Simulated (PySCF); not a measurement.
## Electronic structure of C$_{5}$H$_{11}$AlN$_{2}$ (AlMe2(nacnacH)) in real space

Input file:

```
{"job": {"kind": "uv", "xc": "CAM-B3LYP", "basis": "def2-SVPD", "ip": false, "nstates": 15}, "charge": 0, "multiplicity": 1}
Al     0.638776    -0.010110     0.456462
C      0.488690    -0.051274     2.423052
H     -0.554684     0.041243     2.770397
H      1.063967     0.760980     2.901761
H      0.884953    -0.993452     2.842166
C      2.452675    -0.006377    -0.318691
H      2.443730    -0.102987    -1.417851
H      3.077466    -0.827176     0.075569
H      2.994262     0.927587    -0.083524
N     -0.444587     1.405090    -0.308751
C     -1.518351     1.257539    -1.059356
C     -2.075376     0.038477    -1.455179
C     -1.538646    -1.200492    -1.092647
N     -0.467149    -1.386570    -0.348479
H     -0.208375     2.378927    -0.141604
H     -2.023956     2.168727    -1.409380
H     -2.968509     0.054462    -2.078236
H     -2.060404    -2.093031    -1.466010
H     -0.247241    -2.368134    -0.205109
```

Run with:

```sh
OMP_NUM_THREADS=1 python probes_run.py task.json out
```

Geometry: PBE0-D3(BJ)/def2-SVP.

Theory: CAM-B3LYP/def2-SVPD, SCF density, gas phase (PySCF).

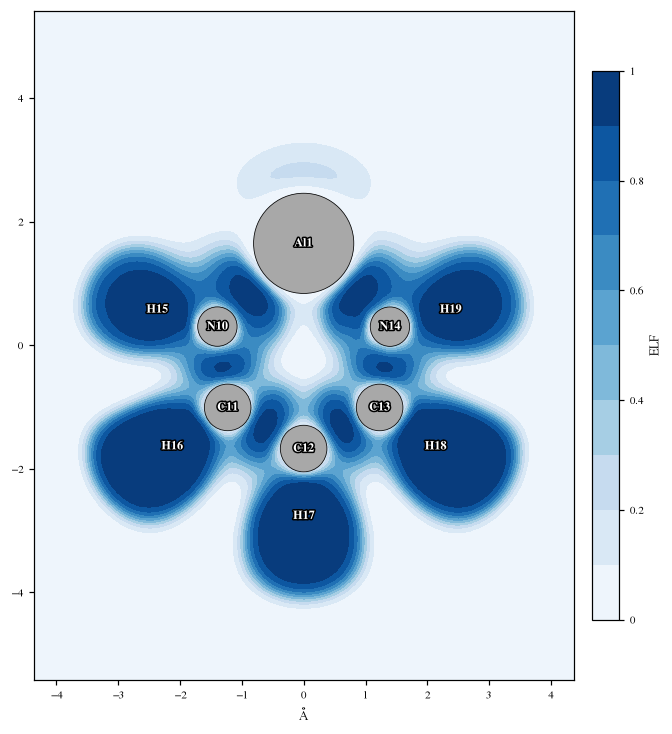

Figure 1. Electron localisation function on the plane of atoms N10, Al1 and N14. Grey discs cover the atomic cores.

Q: Read the bonding off the picture.

A: Atoms in the plane: Al, N, C and H.
C–N (1.32 Å): the ELF peaks at about 0.90 between the atoms, as expected for localised, covalent bonding.
C–C (1.40 Å): the ELF peaks at about 0.95 between the atoms (localised, covalent bonding).
Al–N (1.94 Å): the ELF peaks at about 0.95 in the valence shell of N, 0.7 Å from its nucleus, and is about 0.75 at the midpoint.
N–H (1.02 Å): the ELF climbs to about 1 towards the hydrogen, as it does in any bond to H: a covalent bond by its length.
C–H (1.09 Å): the ELF climbs to about 1 towards the hydrogen (a covalent bond by its length).

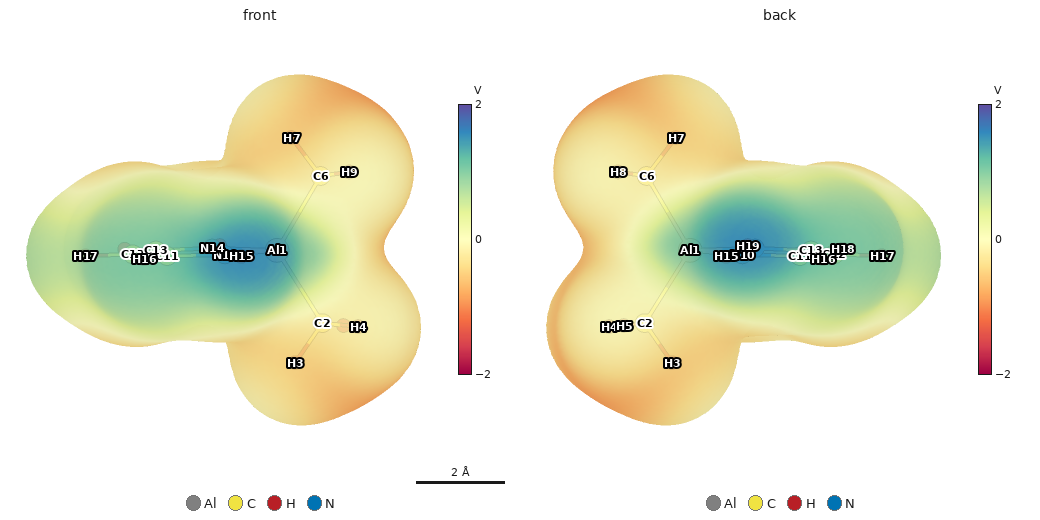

Figure 2. The electrostatic potential painted on the density surface at 0.001 e/bohr³, seen from the front and from behind; red is negative and blue positive.

Q: Which sites attract a positive test charge, and which a negative one?

A: A positive charge is drawn to the negative regions and a negative charge to the positive ones. The most negative region (about −0.9 V) lies over C2 and C6, the most positive (about +1.5 V) over H15 and H19.

Q: What dipole moment does the calculation give?

A: Its dipole moment is 3.14 D.

Run time: a run of the TDDFT CAM-B3LYP/def2-SVPD calculation behind this (19 atoms in its input) took 91 s (wall time) on one thread of AMD EPYC 7R43, with a peak memory of 1.2 GiB. The host was shared, so the time is rough.
